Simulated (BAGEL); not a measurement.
**C5H10 (2-methyl-2-butene): B3LYP/cc-pVDZ (density fitting with cc-pvqz-jkfit)**

Aim: the energy change on altering one bond length of C5H10 (2-methyl-2-butene) at B3LYP/cc-pVDZ (density fitting with cc-pvqz-jkfit), from 2 runs. 

The results are computed with BAGEL 1.2.2.

## Step 1: The molecule

C5H10 has 15 atoms, charge 0, and is taken as a singlet. As SMILES, `CC=C(C)C`. The coordinates come from a PBE0-D4/def2-TZVP relaxation.

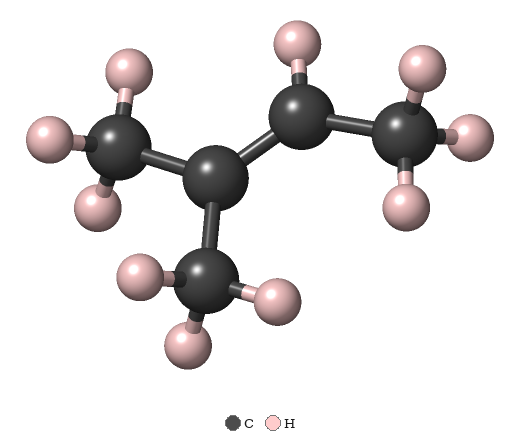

Viewed from a chosen angle; carbon dark grey, hydrogen pink.

## Step 2: A single-point energy at B3LYP/cc-pVDZ (density fitting with cc-pvqz-jkfit)

The input, input.json:

```json
{ "bagel" : [

{
  "title" : "molecule",
  "basis" : "cc-pvdz.json",
  "df_basis" : "cc-pvqz-jkfit",
  "angstrom" : true,
  "geometry" : [
    { "atom" : "C", "xyz" : [   -1.626120,    0.179450,    1.330020 ] },
    { "atom" : "C", "xyz" : [   -0.305100,   -0.372530,    0.915100 ] },
    { "atom" : "C", "xyz" : [    0.384760,   -0.114360,   -0.196450 ] },
    { "atom" : "C", "xyz" : [    1.708560,   -0.768260,   -0.446310 ] },
    { "atom" : "C", "xyz" : [   -0.059710,    0.816790,   -1.279750 ] },
    { "atom" : "H", "xyz" : [   -2.356300,   -0.624270,    1.471640 ] },
    { "atom" : "H", "xyz" : [   -1.546020,    0.698280,    2.291000 ] },
    { "atom" : "H", "xyz" : [   -2.042380,    0.881800,    0.608110 ] },
    { "atom" : "H", "xyz" : [    0.141130,   -1.073930,    1.618460 ] },
    { "atom" : "H", "xyz" : [    1.689940,   -1.348680,   -1.375470 ] },
    { "atom" : "H", "xyz" : [    2.499640,   -0.019340,   -0.564270 ] },
    { "atom" : "H", "xyz" : [    1.989830,   -1.436860,    0.368650 ] },
    { "atom" : "H", "xyz" : [    0.676860,    1.614650,   -1.424320 ] },
    { "atom" : "H", "xyz" : [   -0.131040,    0.285520,   -2.235080 ] },
    { "atom" : "H", "xyz" : [   -1.024030,    1.281750,   -1.081320 ] }
  ]
},
{
  "title" : "ks",
  "xc_func" : "b3lyp",
  "charge" : 0
},
{
  "title" : "print",
  "file" : "orbitals.molden",
  "orbitals" : true
}

]}
```

The basis set cc-pVDZ is read from a file made from the Basis Set Exchange's data (not shown).

Run with:

```sh
$ BAGEL_NUM_THREADS=1 BAGEL input.json > input.out
```

The log of the run:

```text
* using 1 threads per process

  ===============================================================
  ===============================================================

  *** Geometry ***

  { "atom" : "C", "xyz" : [     -3.072921,      0.339111,      2.513374 ] },
  { "atom" : "C", "xyz" : [     -0.576555,     -0.703980,      1.729288 ] },
  { "atom" : "C", "xyz" : [      0.727091,     -0.216109,     -0.371237 ] },
  { "atom" : "C", "xyz" : [      3.228710,     -1.451801,     -0.843404 ] },
  { "atom" : "C", "xyz" : [     -0.112836,      1.543509,     -2.418377 ] },
  { "atom" : "H", "xyz" : [     -4.452762,     -1.179699,      2.780997 ] },
  { "atom" : "H", "xyz" : [     -2.921554,      1.319558,      4.329363 ] },
  { "atom" : "H", "xyz" : [     -3.859539,      1.666360,      1.149161 ] },
  { "atom" : "H", "xyz" : [      0.266697,     -2.029434,      3.058446 ] },
  { "atom" : "H", "xyz" : [      3.193524,     -2.548636,     -2.599262 ] },
  { "atom" : "H", "xyz" : [      4.723635,     -0.036547,     -1.066316 ] },
  { "atom" : "H", "xyz" : [      3.760234,     -2.715272,      0.696648 ] },
  { "atom" : "H", "xyz" : [      1.279080,      3.051246,     -2.691575 ] },
  { "atom" : "H", "xyz" : [     -0.247630,      0.539555,     -4.223689 ] },
  { "atom" : "H", "xyz" : [     -1.935136,      2.422156,     -2.043399 ] },

  Number of auxiliary basis functions:     1040

  Since a DF basis is specified, we compute 2- and 3-index integrals:
    o Being stored without compression. Storage requirement is 0.120 GB

  Number of basis functions:      120
  Number of electrons      :       40

    * METHOD: MOLECULE                             2.21

  *** Kohn-Sham DFT ***

    * Removing 29988 points whose weight is below 1.00e-10
    * Grid points: 193602

  === Nuclear Repulsion ===
   175.1962830288

       - DIIS with orbital gradients will be used.

  === KS iteration (b3lyp / cc-pvdz.json) ===
      0       -150.44166432          0.09854534           1.34
      1       -132.72906207          0.14048550           1.19
      2       -143.90647245          0.14624189           1.19
      3       -183.18777591          0.08674678           1.19
      4       -194.83451786          0.03890570           1.22
      5       -196.41298665          0.01191775           1.20
      6       -196.47238239          0.00899536           1.20
      7       -196.54436222          0.00164155           1.19
      8       -196.54606494          0.00087465           1.23
      9       -196.54669551          0.00011509           1.19
     10       -196.54670571          0.00004159           1.20
     11       -196.54670737          0.00001290           1.19
     12       -196.54670749          0.00000645           1.19
     13       -196.54670752          0.00000137           1.19
     14       -196.54670752          0.00000020           1.20
     15       -196.54670752          0.00000013           1.19
     16       -196.54670752          0.00000003           1.21
     17       -196.54670752          0.00000001           1.19
    * SCF iteration converged.

    * Permanent dipole moment:
           (    0.007505,    -0.047048,     0.070156) a.u.

    * METHOD: KS                                  24.46

    * METHOD: PRINT                                0.03

  ===============================================================
```

Wall time 27 s (1 thread of Intel Xeon Platinum 8259CL at 2.50GHz (Skylake/Cascade Lake), shared host); peak memory 1 GiB.

## Step 3: The distorted shape, same level

The input, job.json:

```json
{ "bagel": [

{
  "title": "molecule",
  "basis": "cc-pvdz.json",
  "df_basis": "cc-pvqz-jkfit",
  "angstrom": true,
  "geometry": [
    { "atom": "C", "xyz": [   -1.759978,    0.389853,    1.119029 ] },
    { "atom": "C", "xyz": [   -0.438958,   -0.162127,    0.704109 ] },
    { "atom": "C", "xyz": [    0.250902,    0.096043,   -0.407441 ] },
    { "atom": "C", "xyz": [    1.574702,   -0.557857,   -0.657301 ] },
    { "atom": "C", "xyz": [   -0.193568,    1.027193,   -1.490741 ] },
    { "atom": "H", "xyz": [   -2.490158,   -0.413867,    1.260649 ] },
    { "atom": "H", "xyz": [   -1.679878,    0.908683,    2.080009 ] },
    { "atom": "H", "xyz": [   -2.176238,    1.092203,    0.397119 ] },
    { "atom": "H", "xyz": [    0.141130,   -1.073930,    1.618460 ] },
    { "atom": "H", "xyz": [    1.556082,   -1.138277,   -1.586461 ] },
    { "atom": "H", "xyz": [    2.365782,    0.191063,   -0.775261 ] },
    { "atom": "H", "xyz": [    1.855972,   -1.226457,    0.157659 ] },
    { "atom": "H", "xyz": [    0.543002,    1.825053,   -1.635311 ] },
    { "atom": "H", "xyz": [   -0.264898,    0.495923,   -2.446071 ] },
    { "atom": "H", "xyz": [   -1.157888,    1.492153,   -1.292311 ] }
  ]
},
{
  "title": "ks",
  "xc_func": "b3lyp"
},
{
  "title": "print",
  "file": "orbitals.molden",
  "orbitals": true
}

]}
```

The basis set cc-pVDZ is read from a file made from the Basis Set Exchange's data (not shown).

Run with:

```sh
$ BAGEL_NUM_THREADS=1 BAGEL job.json > job.out
```

The log of the run:

```text
* using 1 threads per process

  ===============================================================
  ===============================================================

  *** Geometry ***

  { "atom" : "C", "xyz" : [     -3.325876,      0.736715,      2.114658 ] },
  { "atom" : "C", "xyz" : [     -0.829510,     -0.306376,      1.330573 ] },
  { "atom" : "C", "xyz" : [      0.474136,      0.181495,     -0.769952 ] },
  { "atom" : "C", "xyz" : [      2.975756,     -1.054197,     -1.242119 ] },
  { "atom" : "C", "xyz" : [     -0.365791,      1.941113,     -2.817092 ] },
  { "atom" : "H", "xyz" : [     -4.705717,     -0.782095,      2.382281 ] },
  { "atom" : "H", "xyz" : [     -3.174509,      1.717162,      3.930647 ] },
  { "atom" : "H", "xyz" : [     -4.112494,      2.063965,      0.750446 ] },
  { "atom" : "H", "xyz" : [      0.266697,     -2.029434,      3.058446 ] },
  { "atom" : "H", "xyz" : [      2.940569,     -2.151032,     -2.997977 ] },
  { "atom" : "H", "xyz" : [      4.470680,      0.361057,     -1.465031 ] },
  { "atom" : "H", "xyz" : [      3.507279,     -2.317668,      0.297932 ] },
  { "atom" : "H", "xyz" : [      1.026125,      3.448850,     -3.090290 ] },
  { "atom" : "H", "xyz" : [     -0.500585,      0.937159,     -4.622404 ] },
  { "atom" : "H", "xyz" : [     -2.188091,      2.819761,     -2.442114 ] },

  Number of auxiliary basis functions:     1040

  Since a DF basis is specified, we compute 2- and 3-index integrals:
    o Being stored without compression. Storage requirement is 0.120 GB

  Number of basis functions:      120
  Number of electrons      :       40

    * METHOD: MOLECULE                             2.14

  *** Kohn-Sham DFT ***

    * Removing 29606 points whose weight is below 1.00e-10
    * Grid points: 193984

  === Nuclear Repulsion ===
   173.9730874823

       - DIIS with orbital gradients will be used.

  === KS iteration (b3lyp / cc-pvdz.json) ===
      0       -150.33355327          0.09809343           1.27
      1       -133.30976898          0.13992504           1.19
      2       -142.35845428          0.14352159           1.19
      3       -184.27316421          0.08756505           1.19
      4       -195.20486399          0.03346131           1.19
      5       -196.28564325          0.01476623           1.22
      6       -196.46724357          0.00701142           1.19
      7       -196.50680389          0.00237778           1.19
      8       -196.50996276          0.00141739           1.18
      9       -196.51154399          0.00028572           1.19
     10       -196.51163009          0.00009241           1.21
     11       -196.51163838          0.00002262           1.19
     12       -196.51163872          0.00001011           1.18
     13       -196.51163881          0.00000275           1.18
     14       -196.51163882          0.00000090           1.18
     15       -196.51163882          0.00000018           1.18
     16       -196.51163882          0.00000017           1.18
     17       -196.51163882          0.00000002           1.18
     18       -196.51163882          0.00000001           1.19
     19       -196.51163882          0.00000001           1.19
    * SCF iteration converged.

    * Permanent dipole moment:
           (    0.071273,    -0.147028,     0.170100) a.u.

    * METHOD: KS                                  26.53

    * METHOD: PRINT                                0.03

  ===============================================================
```

It took 29 s on 1 thread of Intel Xeon Platinum 8259CL at 2.50GHz (Skylake/Cascade Lake), shared host; peak memory 1 GiB.

## Step 4: Results

Level: B3LYP/cc-pVDZ (density fitting with cc-pvqz-jkfit).

| quantity | value |
| --- | --- |
| first shape: total energy | -196.54671 Eh |
| first shape: dipole moment | 0.22 D |
| first shape: HOMO energy | -6.26 eV |
| first shape: LUMO energy | 0.88 eV |
| first shape: HOMO–LUMO gap | 7.14 eV |
| distorted shape: total energy | -196.51164 Eh |
| distorted shape: dipole moment | 0.60 D |
| distorted shape: HOMO energy | -6.34 eV |
| distorted shape: LUMO energy | 0.84 eV |
| distorted shape: HOMO–LUMO gap | 7.17 eV |
| energy change with the C2–H9 bond stretched from 1.089 to 1.416 Å | 0.954 eV |

**Reading.** With the C2–H9 bond stretched from 1.089 to 1.416 Å the energy rises by 0.95 eV (92.1 kJ/mol). The first shape isn't relaxed at this level, so the change isn't measured from a minimum.
